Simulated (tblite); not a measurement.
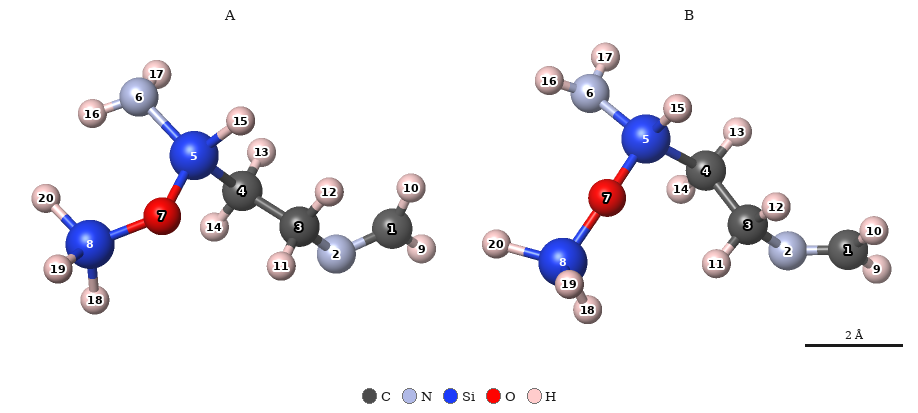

Two geometries of C3H12N2OSi2, drawn at one scale. One is the start of a relaxation, the other its converged end. The picture is a ball-and-stick view, seen at a tilt.

Method: GFN2-xTB geometry optimisation, gas phase (tblite). 

**Which geometry has the lower energy?**

Structure B is the relaxed one. After 148 geometry steps the energy has fallen by 77.1 kJ/mol. H19 moves most after the best rigid fit: 1.17 Å. Largest moves by element: H 1.17 Å, O 0.60 Å, N 0.49 Å, C 0.49 Å, Si 0.49 Å. Near-neighbour distances that change, for instance: Si5–Si8 2.863 → 3.168 Å, Si5–N6 1.772 → 1.722 Å, Si5–O7 1.668 → 1.622 Å, O7–Si8 1.662 → 1.618 Å. Bond angles that change, for instance: Si5–O7–Si8 118.6° → 155.8°, N6–Si5–H15 106.8° → 117.2°, N6–Si5–O7 116.0° → 107.4°. Among other motions, groups turn about O7–Si8 by about 45°, Si5–O7 by about 30°. Cost: 1.4 s on 1 thread of Arm Neoverse V1, on a shared host.
